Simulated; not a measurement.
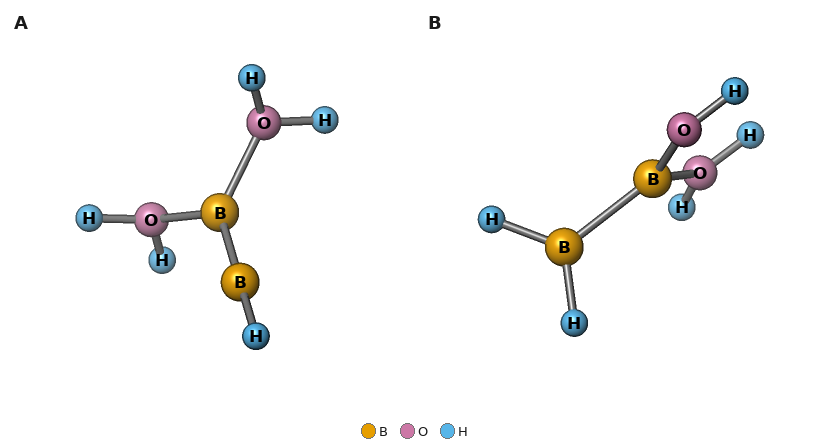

2 stationary structures of one formula. State: charge +1, singlet. Geometries: PBE0-D4/def2-TZVP. Electronic energies: RHF-CCSD(T) (frozen core)/def2-TZVPP, without zero-point energy. No frequency run is at hand to confirm each as a minimum. Each is one conformer, not always the lowest.

### Which is lowest in energy, and by how much?

B is lowest; A lies 70.0 kcal/mol above it.

Give E(B) − E(A) in kcal/mol at these levels too: PBE0-D4/def2-TZVP; B3LYP-D4/def2-TZVPP; RHF-CCSD(T) (frozen core)/def2-TZVPP; PBE-D4/def2-TZVPP; r2SCAN-D4/def2-TZVPP; ωB97M-V/def2-TZVPP; PBE0-D4/def2-TZVPP.

| level | E(B) − E(A) (kcal/mol) |
| --- | --- |
| PBE0-D4/def2-TZVP | −70.4 |
| B3LYP-D4/def2-TZVPP | −71.6 |
| RHF-CCSD(T) (frozen core)/def2-TZVPP | −70.0 |
| PBE-D4/def2-TZVPP | −68.0 |
| r2SCAN-D4/def2-TZVPP | −72.1 |
| ωB97M-V/def2-TZVPP | −70.0 |
| PBE0-D4/def2-TZVPP | −69.8 |

Cost: 14 timed runs behind this (inputs of 9 atoms) needed 1.6 to 50 s of wall time each (median 3 s), on 2 threads of Arm Neoverse V2. The hosts were shared, and the program was a development build.
